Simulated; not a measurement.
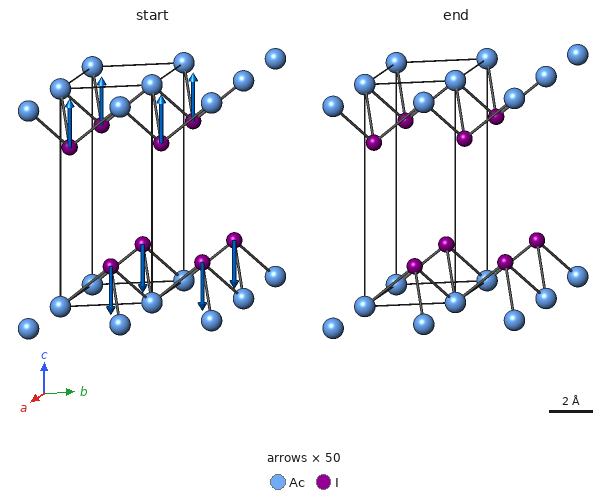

The structure of a crystal of AcI₂ (built on the CdI2 type) before (left) and after (right) a relaxation, at one scale. The blue arrows give the displacements (the part carried along by the change of the cell is left out), 50 times their true length.

A ball-and-stick model of the cell of the calculation, repeated 2 × 2 × 1 with one cell outlined, seen slightly off an axis.

Case: volume × 1.040.

All numbers below come from DFT PBEsol, scalar-relativistic, plane waves, PAW. Settings: plane-wave cutoff 600 eV; k-point mesh 8 × 8 × 4; occupations gaussian; smearing width 0.05 eV; no spin polarisation; cell relaxed at fixed volume; force threshold 0.01 eV/Å; at most 40 steps.

Question: What changed between the two?

Answer: Over 3 accepted moves (4 points after the start) the energy falls by 2.1 meV per atom. The largest force component goes from 0.13 to 0.004 eV/Å. The pressure goes from −0.54 to −0.03 GPa. At 1 point the geometry stayed and the basis and grid were re-selected for the new cell (energy shift of less than 0.05 meV per atom at most each time). The largest moves relative to the cell, 0.047 Å, are those of I atoms. Ac stays in place. The drawn cell changes at constant volume: a = b 4.358 → 4.317 Å (−0.9 %), c 10.559 → 10.761 Å (+1.9 %). Some distances before and after: Ac–I 3.329 → 3.307 Å. The space group stays P-3m1 (No. 164). The run took about 2.4 core-minutes on a shared host.

Limits of the set-up: an odd number of electrons was run without spin polarisation, which fails if the electron would localise.
